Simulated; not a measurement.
The Ra⁺ ion; electrons: [Rn] 7s1 (high spin). Computed with the in-house radial solver: scalar-relativistic Kohn-Sham, PBE, spin-polarised, spherical densities, finite nucleus.

```
Z 88
configuration [Rn] 7s1
relativity scalar-relativistic
functional pbe,pbe
spin polarised
nucleus finite rms 5.7211 fm
c 137.035999084
response adiabatic LDA kernel
```

Wanted: the radial spin density.

The curve integrates to 1 unpaired electron, held by 7s (+1). Its largest value, 0.334 electrons/bohr, lies near r = 3.8 bohr. Regions of the opposite sign hold 0.0061 electrons in all, from the polarisation of filled shells.

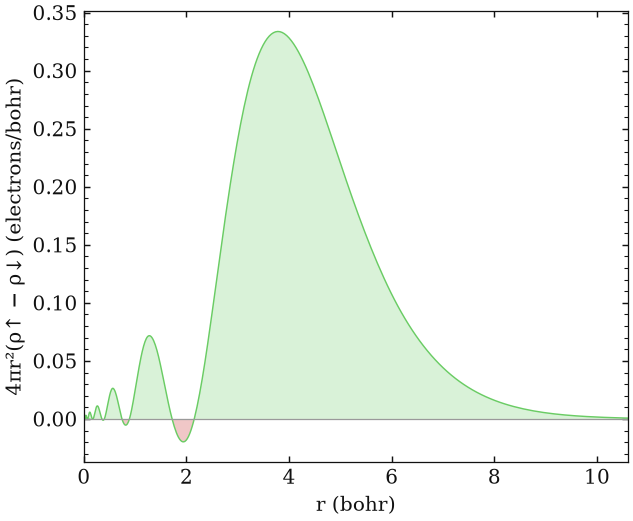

The run behind this needed 1.9 s on one thread (processor not recorded).
